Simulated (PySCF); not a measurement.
## Geometry relaxation of C₂H₇InO

- system: C₂H₇InO (InH2(OEt)), SMILES [H][In]([H])[O]CC
- method: PBE0-D3(BJ)/def2-SVP geometry optimisation, gas phase (PySCF 2.14.0)

It belongs to a series of runs on one base structure; here: one ligand: H to OEt.

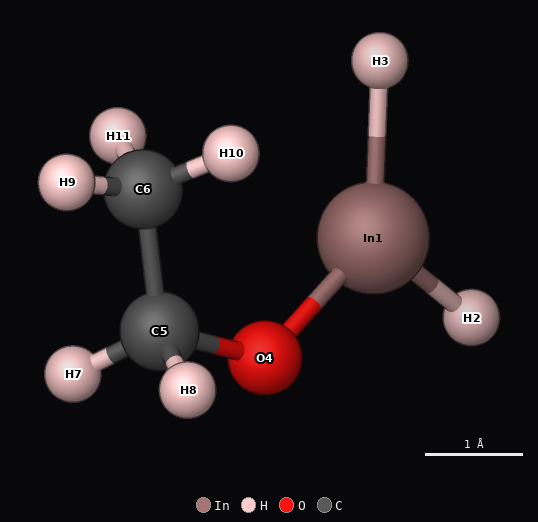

*The input geometry (ball-and-stick view, seen at a tilt; atoms are numbered from 1 in the order of the input). Sticks mark near contacts.*

## Input file
```
{"job": {"xc": "PBE0", "basis": "def2-SVP", "d3": "d3bj", "grid": 1, "maxiter": 30, "shake": 0.03, "kind": "geom"}, "charge": 0, "multiplicity": 1}
In     1.084110     1.494680    -0.929870
H      2.564150     2.157270    -1.212240
H     -0.507400     2.227700    -1.543290
O      1.327730    -0.023270     0.143130
C      0.283260    -0.957330     0.635390
C     -1.153730    -0.583950     0.264170
H      0.573860    -1.948760     0.301490
H      0.424320    -0.927420     1.747800
H     -1.842220    -1.309760     0.744340
H     -1.403310     0.392120     0.673650
H     -1.252700    -0.606780    -0.793690
```

The first line tells a small driver script what to run in PySCF; the rest is the geometry in Å.

Hardware: 1 CPU thread, shared host.

Launched with:
```bash
OMP_NUM_THREADS=1 python <driver script> task.json out
```

## Output
```
step   0  E = -345.43950211  max force = 0.075036
step   1  E = -345.45749044  max force = 0.020158
step   2  E = -345.45965614  max force = 0.007258
step   3  E = -345.45997391  max force = 0.001890
step   4  E = -345.46001920  max force = 0.001018
step   5  E = -345.46002929  max force = 0.000397
optimisation converged
```

## Trajectory as extended XYZ (Å, eV, eV/Å), 6 frames, from step=0 to step=5
```
11
Properties=species:S:1:pos:R:3:forces:R:3 step=0 energy=-9399.88764
In    1.0841    1.4947   -0.9299   -2.0067   2.8560  -2.0733
H     2.5642    2.1573   -1.2122    1.0336   0.5056  -0.2501
H    -0.5074    2.2277   -1.5433    0.9492  -0.6208   0.4541
O     1.3277   -0.0233    0.1431   -1.5878  -3.8585   2.1336
C     0.2833   -0.9573    0.6354    1.4123   2.1595   0.5908
C    -1.1537   -0.5839    0.2642    1.0511  -0.9340   1.6924
H     0.5739   -1.9488    0.3015   -0.0474  -0.5319  -0.2837
H     0.4243   -0.9274    1.7478   -0.2995  -0.2376  -0.5165
H    -1.8422   -1.3098    0.7443    0.1004   0.1115  -0.3317
H    -1.4033    0.3921    0.6736   -0.1273   0.4874  -0.0444
H    -1.2527   -0.6068   -0.7937   -0.4778   0.0629  -1.3712
11
Properties=species:S:1:pos:R:3:forces:R:3 step=1 energy=-9400.37713
In    1.0672    1.6000   -0.9862    0.7621  -0.4044   0.3328
H     2.6515    2.2666   -1.3079   -0.2543  -0.1960   0.1230
H    -0.4138    2.1970   -1.5418   -0.4322   0.0374  -0.0633
O     1.2634   -0.0570    0.1805   -0.6615   0.0033  -0.0645
C     0.2758   -0.9600    0.6758    0.9904   1.0365  -0.5855
C    -1.1434   -0.6093    0.2955    0.0598  -0.2567   0.3257
H     0.5456   -1.9599    0.2990   -0.1294  -0.2118   0.0317
H     0.3852   -0.9818    1.7736   -0.1268  -0.1164   0.1112
H    -1.8305   -1.3504    0.7321   -0.1286  -0.0099  -0.0982
H    -1.4235    0.3724    0.7070   -0.0329   0.0888  -0.0886
H    -1.2793   -0.6030   -0.7968   -0.0466   0.0291  -0.0242
11
Properties=species:S:1:pos:R:3:forces:R:3 step=2 energy=-9400.43606
In    1.0696    1.5908   -0.9821    0.1509  -0.0687   0.0543
H     2.6603    2.2118   -1.2632   -0.1612  -0.0588   0.0308
H    -0.4915    2.1229   -1.5021    0.1013  -0.0574   0.0509
O     1.2681   -0.0499    0.1754   -0.2035   0.1485  -0.0980
C     0.2982   -0.9326    0.6619    0.3732   0.2615  -0.2469
C    -1.1271   -0.5929    0.2906   -0.1163  -0.0669   0.0644
H     0.5426   -1.9464    0.2899   -0.0701  -0.0937   0.0628
H     0.3878   -0.9698    1.7627   -0.0454  -0.0874   0.1121
H    -1.8270   -1.3305    0.7142   -0.0175  -0.0103  -0.0258
H    -1.4136    0.3955    0.6879   -0.0097   0.0122  -0.0570
H    -1.2693   -0.5843   -0.8044   -0.0017   0.0211   0.0525
11
Properties=species:S:1:pos:R:3:forces:R:3 step=3 energy=-9400.44470
In    1.0851    1.5988   -0.9868    0.0778  -0.0005   0.0075
H     2.6657    2.2008   -1.2457    0.0376   0.0277  -0.0136
H    -0.4700    2.1068   -1.4914   -0.0713   0.0189  -0.0222
O     1.2638   -0.0326    0.1626   -0.0820  -0.0033  -0.0036
C     0.3066   -0.9141    0.6490   -0.0060  -0.0972   0.0616
C    -1.1335   -0.5979    0.2950   -0.0502   0.0577  -0.0552
H     0.5374   -1.9383    0.2884    0.0172   0.0113   0.0091
H     0.3889   -0.9634    1.7542    0.0238  -0.0098   0.0064
H    -1.8233   -1.3436    0.7218    0.0420  -0.0070   0.0106
H    -1.4342    0.3909    0.6816    0.0045  -0.0054  -0.0111
H    -1.2885   -0.5929   -0.7977    0.0066   0.0074   0.0105
11
Properties=species:S:1:pos:R:3:forces:R:3 step=4 energy=-9400.44594
In    1.0907    1.6011   -0.9871    0.0151  -0.0026   0.0027
H     2.6735    2.2054   -1.2445    0.0085   0.0107  -0.0048
H    -0.4679    2.1154   -1.5000    0.0079  -0.0085   0.0047
O     1.2584   -0.0324    0.1636   -0.0523   0.0126  -0.0084
C     0.3036   -0.9169    0.6510    0.0015  -0.0243   0.0235
C    -1.1363   -0.5990    0.2949   -0.0112   0.0114  -0.0106
H     0.5376   -1.9400    0.2901    0.0046   0.0062  -0.0021
H     0.3890   -0.9677    1.7564    0.0041   0.0025  -0.0082
H    -1.8219   -1.3474    0.7228    0.0053  -0.0035   0.0034
H    -1.4381    0.3893    0.6814    0.0074  -0.0029  -0.0008
H    -1.2905   -0.5933   -0.7976    0.0091  -0.0014   0.0005
11
Properties=species:S:1:pos:R:3:forces:R:3 step=5 energy=-9400.44621
In    1.0963    1.6030   -0.9867    0.0140  -0.0021   0.0011
H     2.6805    2.2090   -1.2401   -0.0062   0.0000   0.0015
H    -0.4609    2.1163   -1.5053    0.0072  -0.0058   0.0033
O     1.2525   -0.0305    0.1647   -0.0123   0.0204  -0.0065
C     0.3004   -0.9174    0.6515    0.0035  -0.0091   0.0059
C    -1.1394   -0.6003    0.2946   -0.0008  -0.0061   0.0029
H     0.5372   -1.9392    0.2892   -0.0015   0.0007  -0.0029
H     0.3872   -0.9693    1.7566   -0.0031   0.0032  -0.0023
H    -1.8230   -1.3506    0.7223   -0.0063   0.0021  -0.0020
H    -1.4412    0.3874    0.6819    0.0020  -0.0005   0.0010
H    -1.2915   -0.5940   -0.7979    0.0033  -0.0028  -0.0020
```

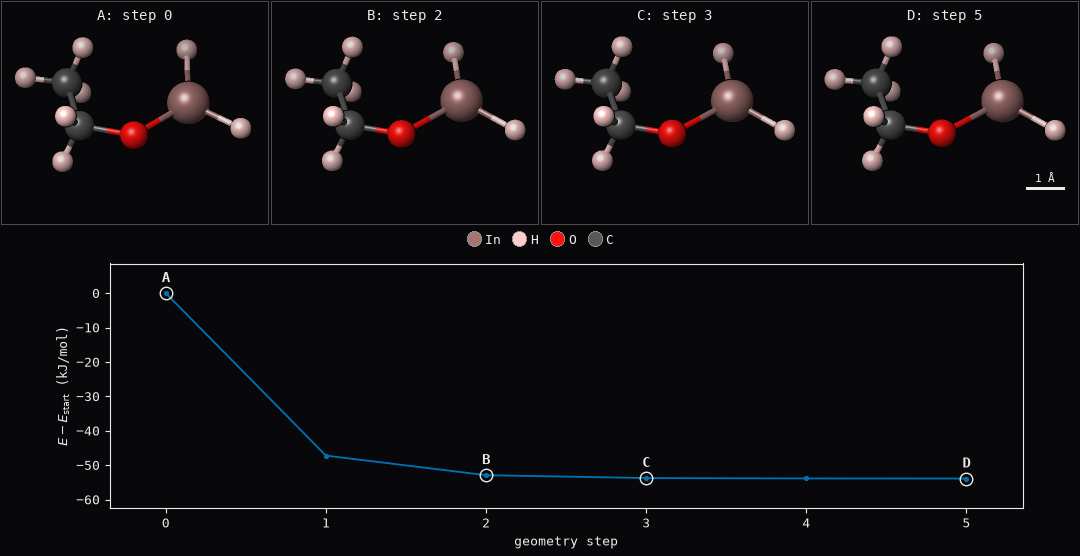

*Frames of the relaxation (ball-and-stick view, seen at a tilt) above the curves, on which the letters mark them (steps are counted from 0).*

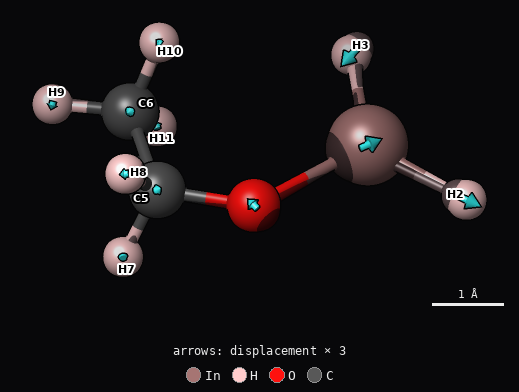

*Start (faint) and end (solid) with the displacements as teal arrows, magnified 3 times (ball-and-stick view, seen at a tilt). The two geometries are laid on each other by the best rigid fit.*

The largest moves after the best rigid fit, 0.13 Å, are those of In1, H2 and H3. By element the largest moves are H 0.13 Å, In 0.13 Å, O 0.08 Å, C 0.05 Å. Distances before and after: In1–H3 1.856 → 1.720 Å, In1–O4 1.875 → 2.005 Å, O4–C5 1.485 → 1.389 Å, In1–H2 1.646 → 1.715 Å. Among the angles that change: H2–In1–H3 123.7° → 133.3°, H3–In1–O4 128.3° → 119.1°, O4–C5–H8 102.9° → 109.0°. The energy falls by 53.9 kJ/mol in 5 geometry steps. Largest force component: 3.9 eV/Å at the start, 0.02 eV/Å at the end. (Atoms are counted from 1 in the order of the input.)

## Key numbers

| quantity | value |
| --- | --- |
| outcome | converged |
| total energy | −345.460029 hartree |
| dipole moment | 1.54 D |
| point group | Cs |
| wall time | 16 s |
| peak memory | 0.4 GiB |

Hardware: one thread of AMD EPYC 9B45. The machine was shared with other jobs.
